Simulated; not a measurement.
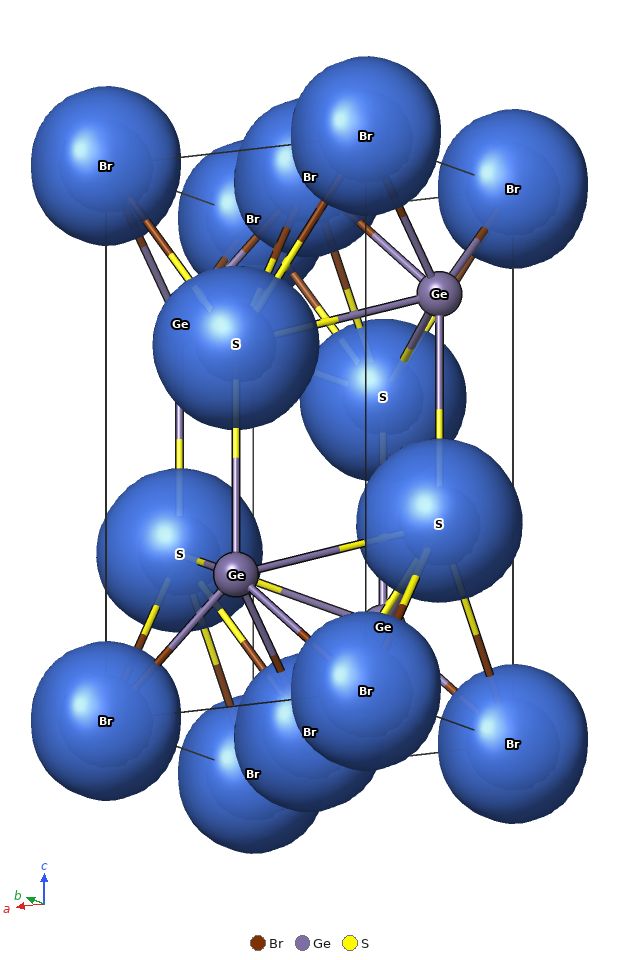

Figure. GeSBr. Isosurface of the ELF at 0.75 (blue), seen at an oblique angle. Core shells are left out. Sticks mark near contacts.

Space group P4/nmm; built by placing these elements on a known structure type; not relaxed (largest force 1.2 eV/Å).

Theory: DFT, PAW plane waves, PBE.

Core electrons are frozen (PAW), and the valence fields are smoothed inside the atomic spheres.

```cif
data_structure
_symmetry_space_group_name_H-M 'P 1'
_symmetry_Int_Tables_number 1
_cell_length_a 4.2548
_cell_length_b 4.2548
_cell_length_c 8.0778
_cell_angle_alpha 90.000
_cell_angle_beta 90.000
_cell_angle_gamma 90.000
_cell_volume 146.24
loop_
_atom_site_label
_atom_site_type_symbol
_atom_site_fract_x
_atom_site_fract_y
_atom_site_fract_z
_atom_site_occupancy
Br1 Br 0.00000 0.00000 0.00000 1
Br2 Br 0.50000 0.50000 0.00000 1
Ge1 Ge 0.50000 0.00000 0.23700 1
Ge2 Ge 0.00000 0.50000 0.76300 1
S1 S 0.50000 0.00000 0.65200 1
S2 S 0.00000 0.50000 0.34800 1
```

What do the ELF domains correspond to?

Answer. The surface consists of two regions wrapped around Br (the valence shell of each) and two regions wrapped around S (the valence shell of each), counted in one cell of 6 atoms. Regions shared between cells count once.

Values along some short contacts:
Ge–Br (2.86 Å): the ELF is about 0.35 at the midpoint. Ge–S (3.14 Å): the ELF peaks at about 0.85 in the valence shell of S, 0.8 Å from its nucleus, and drops to about 0.25 between the two atoms.

Time and hardware: the run behind this (6 atoms in its input) needed 32 s on one thread (processor not recorded). The program was a development build.
